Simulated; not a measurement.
**Si$_{8}$O: single-point calculation (part 1 of 3)**

System: Si$_{8}$O (slab, 9 atoms in the cell).
Method: DFT PBE+D3(BJ), scalar-relativistic, plane waves, PAW, PAW set soft_1, spin-polarised.

Figures and captions count atoms from 1; the log counts them from 0 in places.

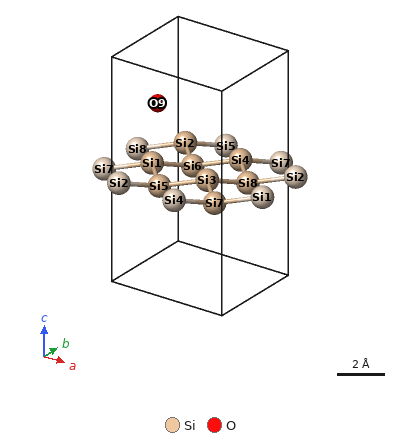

*The structure as given in the input (ball-and-stick view of the cell of the calculation, with the vacuum cut short, seen slightly off an axis; neighbours outside the cell are drawn fainter; atoms are numbered from 1 in the order of the input). An atom can appear more than once, as a periodic image.*

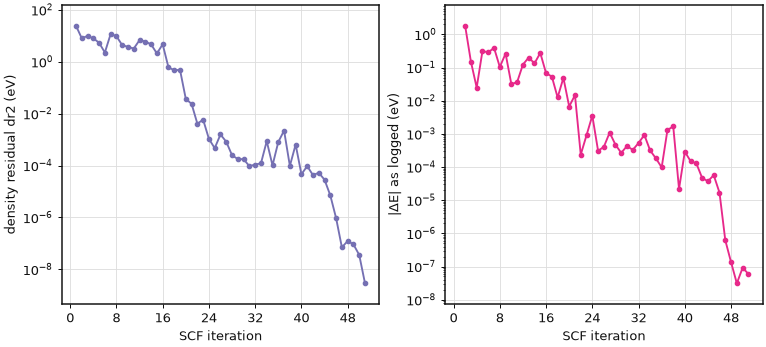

*Convergence of the self-consistent field: density residual dr2 and size of the energy change against the SCF iteration.*

The residual falls unevenly and jumps up by a factor of two or more 9 times on the way down.

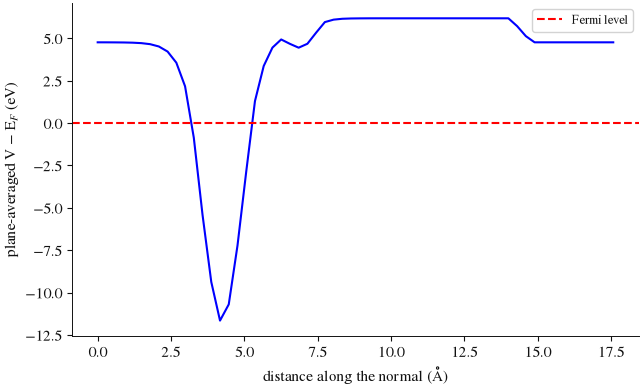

*Plane average of the electrostatic potential energy of an electron across the cell, from the Fermi level.*

The vacuum level lies 6.18 eV above the Fermi level on the upper side and 4.76 eV on the lower.

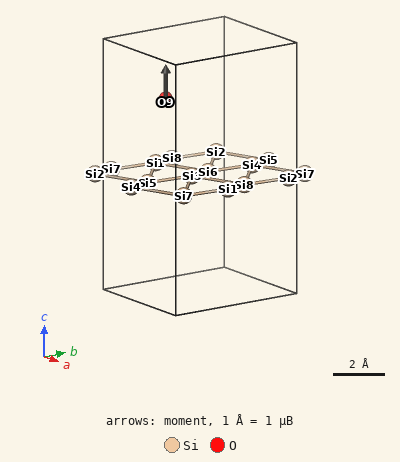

*Magnetic moments of the sites as black arrows (ball-and-stick view of the cell of the calculation, with the vacuum cut short, seen slightly off an axis; neighbours outside the cell are drawn fainter; atoms are numbered from 1 in the order of the input); small moments hardly show. The run is collinear, so the axis drawn is arbitrary.*

Site moments: O9 (1.35 μB); Si8 (0.05 μB). They are counted near the atoms and needn't add up to the moment of the cell.

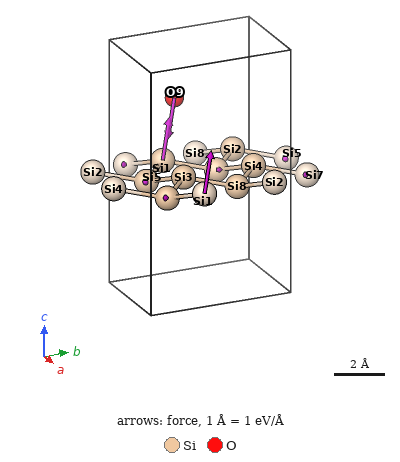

*Forces on the atoms as pink arrows (ball-and-stick view of the cell of the calculation, with the vacuum cut short, seen slightly off an axis; neighbours outside the cell are drawn fainter; atoms are numbered from 1 in the order of the input); the smallest are left out.*

The largest act on Si1 (1.80 eV/Å); O9 (1.74 eV/Å). The geometry is not a stationary point of this energy.

The input that produced these results follows, with the program's output.

### Input
```yaml
crystal:
  lattice:
    - [7.6950509495, 0.0, 0.0]
    - [-3.8475254748, 6.6641096057, 0.0]
    - [0.0, 0.0, 17.8707979143]
  atoms:
    - { symbol: Si, position: [0.1666666667, 0.3333333333, 0.2501733798] }
    - { symbol: Si, position: [0.1666666667, 0.8333333333, 0.2501733798] }
    - { symbol: Si, position: [0.6666666667, 0.3333333333, 0.2501733798] }
    - { symbol: Si, position: [0.6666666667, 0.8333333333, 0.2501733798] }
    - { symbol: Si, position: [0.3333333333, 0.1666666667, 0.2238288418] }
    - { symbol: Si, position: [0.3333333333, 0.6666666667, 0.2238288418] }
    - { symbol: Si, position: [0.8333333333, 0.1666666667, 0.2238288418] }
    - { symbol: Si, position: [0.8333333333, 0.6666666667, 0.2238288418] }
    - { symbol: O, position: [0.1666666667, 0.4166666667, 0.390066406], spin: 2.0 }
basis:
  ecutwfc: 420
kpoints:
  mp_grid: { grid: [6, 6, 1] }
hamiltonian:
  xc: pbe
  pseudopotentials: { kind: paw, paw: { folder: soft_1 } }
  dispersion: d3bj
scf:
  occupations: { method: gaussian, width: 0.1 }
output:
  forces: true
  eigenvalues: true
  populations: true
magnetization:
  spin_polarized: true
efield:
  axis: 3
  dipole_correction: true
  ramp_width: 0.04
```

Launched with:
```bash
dft run input.yaml --threads 1 --pin off --max-ram 3072MiB --backend cpu --events-out ev --progress --plain --runs-dir out
```

### Output
```
Engine: dft, aarch64-unknown-linux-gnu
Pseudopotentials: kind: paw
Pseudopotential: Si, paw, valence charge 4, recommended cutoff 420 eV (normal), [file]
Pseudopotential: O, paw, valence charge 6, recommended cutoff 420 eV (normal), [file]
Functional definition: PBE
  parameter kappa = 0.804
  parameter beta = 0.06672455060314922
  exchange = pbe_x(kappa = kappa, mu = beta*pi^2/3)
  correlation = pbe_c(beta = beta)
Crystal: 9 atoms, lattice volume = 916.426 Å³
Basis set: ecut = 420 eV, 17873 PW (Γ), exchange–correlation on 108×108×240 points (8 copies of the dense FFT grid, shifted against one another)
Bands: 29, of which v1, the nominal top of the filled ones, is band 19 counted from 1 (18 counted from 0)
Symmetry: 1 space group operations
k-points: 20 of 36 (time reversal used)
Non-local potential: Si, projectors of the file, l = 0: 2, l = 1: 2, l = 2: 1
Non-local potential: O, projectors of the file, l = 0: 2, l = 1: 2, l = 2: 1
PAW form: soft (Blöchl's): semilocal exchange-correlation on the pseudo side does not see the compensation charge
PAW one-centre angular grid: Si, 110 points (default); XC on 64 Gauss nodes
PAW one-centre angular grid: O, 110 points (default); XC on 64 Gauss nodes
Initial density: superposition of atomic densities (neutral atoms: chi_scale 0, normalization atom)
Starting moments: Σ|m| = 2 μB on 1 of 9 sites
Initial wavefunctions: pseudopotential atomic-orbital guess
Functional: x = pbe(κ = 0.804, μ = 0.2195149727645171), c = pbe(β = 0.06672455060314922)
```

Run time: a run of the PBE+D3(BJ) single point behind this (9 atoms in its input) took 12 min of wall time on one thread of Arm Neoverse N1, with a peak memory of 1.4 GiB. The host was shared, so the time is rough. The program was a development build.
